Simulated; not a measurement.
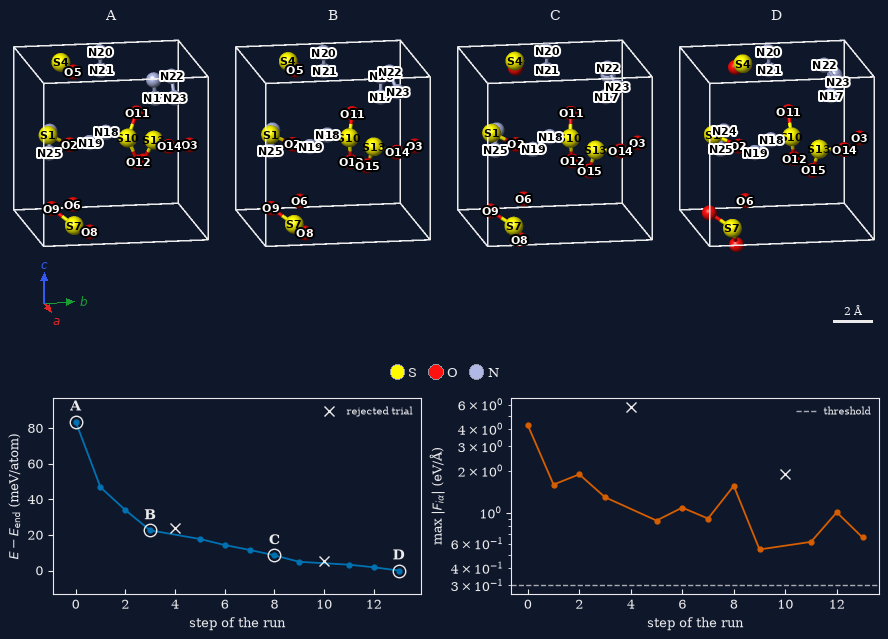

Frames of a relaxation of an amorphous cell of composition SN2O2, marked on the history of the run. A ball-and-stick model of the cell of the calculation, seen slightly off an axis.

The cell holds 5 SO2 + 5 N2. The run prepares the start of a later molecular dynamics calculation, from a guessed geometry.

Computed with an electronic-structure code, DFT PBEsol, scalar-relativistic, plane waves, PAW. Settings: plane-wave cutoff 420 eV; k-point mesh 1 × 1 × 1; occupations fermi dirac; smearing width 0.02 eV; no spin polarisation; atoms relaxed in a fixed cell; force threshold 0.3 eV/Å; at most 15 steps.

Q: What happens along the run?

A: The relaxation stopped without meeting its thresholds, so the last structure isn't shown to be converged. The energy falls by 83.7 meV per atom in 11 accepted moves (13 points after the start). The largest force component goes from 4.3 to 0.66 eV/Å. The line search rejected the trial steps at points 4, 10 of the run, counted from 0. The atom that moves furthest is O8 (1.24 Å along [−1 −3 −2]). By element the largest moves are O 1.24 Å, N 1.00 Å, S 0.94 Å. The cell stays as it was. Near-neighbour distances that change, for instance: N16–N17 1.130 → 1.100 Å, S10–O11 1.477 → 1.451 Å, N22–N23 1.130 → 1.105 Å, S13–O14 1.477 → 1.455 Å. Among the angles between lasting bonds that change: O14–S13–O15 119.8° → 117.3°, O11–S10–O12 119.8° → 117.7°. From step 0 to 3: O atoms move most (0.47 Å), energy −61.1 meV per atom. From step 3 to 8: O8 moves most (0.50 Å), energy −14.0 meV per atom. From step 8 to 13: O and N atoms move most (0.42 Å), energy −8.5 meV per atom.

Limits of the set-up: the program's low-accuracy preset was used.

Time and hardware: the PBEsol relaxation behind this (25 atoms in its input) lasted 61 s of wall time on one thread of Arm Neoverse V2, with a peak memory of 0.55 GiB. Command: `dft run input.yaml --threads 1 --pin off --max-ram 3072MiB --backend cpu --events-out ev --progress --plain --runs-dir out`. The host was shared with other jobs. The program was a development build.
